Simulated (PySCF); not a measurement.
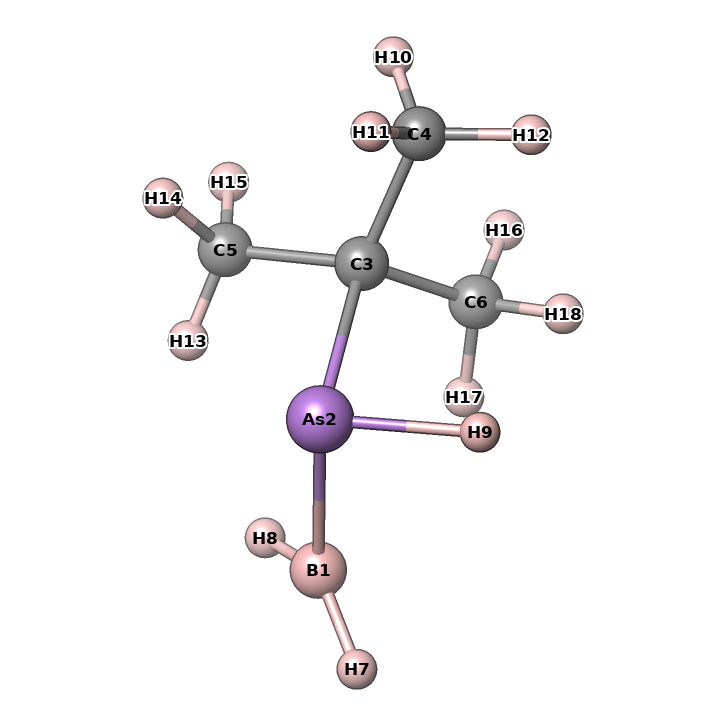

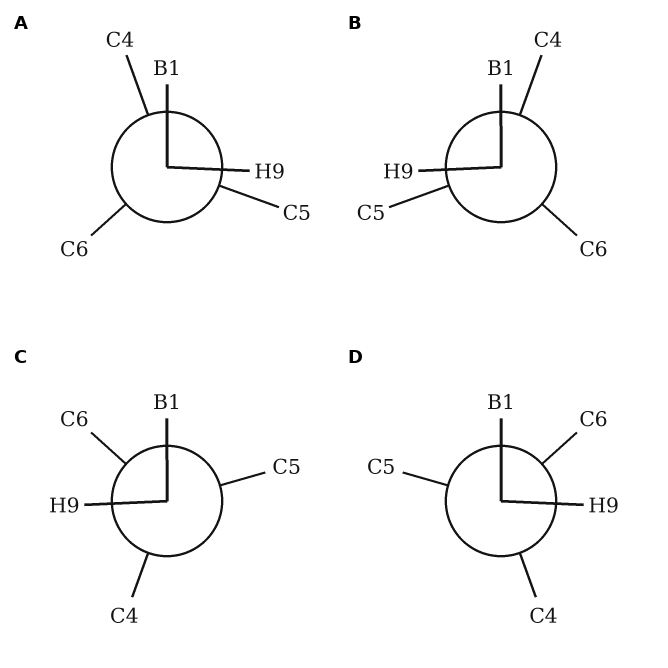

Distant atoms are faded towards the background colour. Bonds that would overlap in a projection are set slightly apart. Geometry: a frame of a GFN2-xTB molecular-dynamics simulation, not a minimum.

**Which Newman projection shows the view along As2–C3, with As2 in front?**

C. The torsion angle B1–As2–C3–C4 is −160°, antiperiplanar (anti).

Cost: the PBE0/pcSseg-1 NMR shielding run behind this (18 atoms in its input) needed 78 s of wall time on one thread (processor not recorded).
